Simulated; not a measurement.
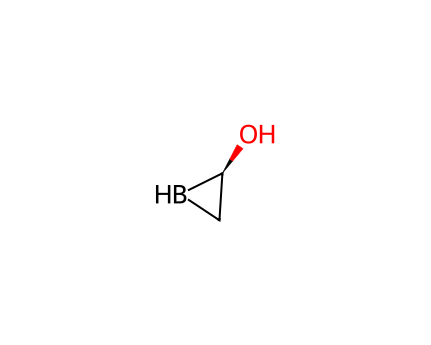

(Drawn from a calculation with the program.)

Question: Write the SMILES.

Answer: O[C@@H]1BC1

Question: What is the molecular formula?

Answer: C2H5BO.

Question: An optimisation with PBE-D4/def2-SVP gave a structure of which point group?

Answer: C1.

The run behind this (9 atoms in its input) needed 16 s on 2 threads of Arm Neoverse V1. The host was shared with other jobs. The program was a development build.
